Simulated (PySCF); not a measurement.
**C₄H₇FO₂Si (SMILES O=C(O)[SiH2]/C=C/CF): density, localisation and related maps**

Input file:

```
{"job": {"kind": "uv", "xc": "CAM-B3LYP", "basis": "def2-SVPD", "nstates": 8, "ntriplets": 3}, "charge": 0, "multiplicity": 1}
O     -3.068232    -0.545399     1.401974
C     -2.535742     0.050353     0.500495
O     -2.775737     1.347078     0.268009
Si    -1.257352    -0.647018    -0.753676
C      0.386710     0.136837    -0.290811
C      1.474783    -0.528513     0.075280
C      2.780021     0.098037     0.453205
F      2.738785     1.467275     0.395676
H     -3.408027     1.711223     0.912541
H     -1.684504    -0.197842    -2.080945
H     -1.229765    -2.102577    -0.619483
H      0.447541     1.219274    -0.317912
H      1.490664    -1.608420     0.126027
H      3.057911    -0.168697     1.481142
H      3.578530    -0.223621    -0.228125
```

Run with:

```sh
OMP_NUM_THREADS=1 python probes_run.py task.json out
```

Geometry: GFN2-xTB.

Computed with CAM-B3LYP/def2-SVPD, SCF density, gas phase (PySCF 2.14.0).

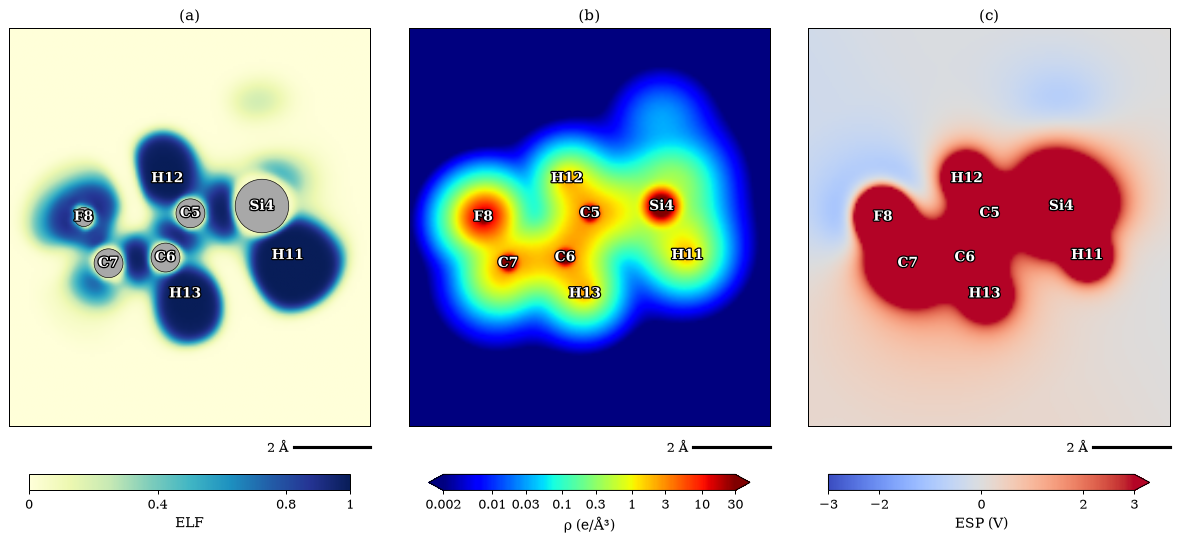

Figure 1. (a) ELF; (b) electron density; (c) electrostatic potential on the plane of atoms C6, C7 and F8. Grey discs cover the atomic cores in the ELF map.

**Interpret the plot.**

Atoms in the plane: Si, C, F and H.
C–C (1.33 Å): the density is about 2.3 e/Å³ at the midpoint; the ELF peaks at about 0.90 between the atoms (a short, multiple covalent bond).
C–F (1.37 Å): the density is about 2.1 e/Å³ at the midpoint, with its minimum of 1.6 e/Å³ about 0.5 Å from C; the ELF peaks at about 0.85 between the atoms, as expected for a polar covalent bond.
C–Si (1.88 Å): ρ is about 0.96 e/Å³ halfway; the ELF peaks at about 1 between the atoms; localised, covalent bonding.
C–C (1.50 Å): ρ is about 1.8 e/Å³ halfway; the ELF peaks at about 0.95 between the atoms, as expected for a covalent bond.
The ELF also peaks beside F8, away from the bonds: lone-pair regions.
In this plane, outside the dense part of the molecule, the potential is most negative (−1.0 V) near F8.

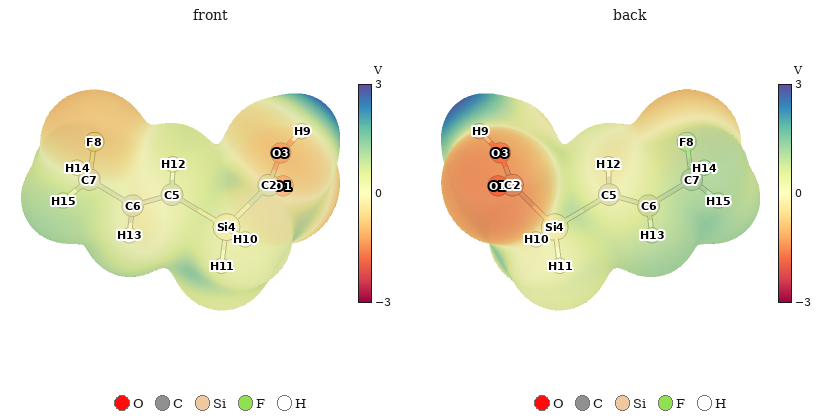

Figure 2. The molecular electrostatic potential painted on the density surface at 0.002 e/bohr³, seen from the front and from behind; the colour scale runs from red (negative) to blue (positive).

**Where is the surface potential most negative and most positive?**

The most negative region (about −1.6 V, or −37 kcal/mol for a unit charge) lies over O1, the most positive (about +2.6 V, or +60 kcal/mol for a unit charge) over H9. O1 is a likely acceptor of a hydrogen bond.

**What dipole moment does the calculation give?**

Its dipole moment is 1.81 D.

The TDDFT CAM-B3LYP/def2-SVPD run behind this (15 atoms in its input) took 74 s of wall time on one thread of AMD EPYC 7R43, with a peak memory of 1 GiB. The host was shared, so the time is rough.
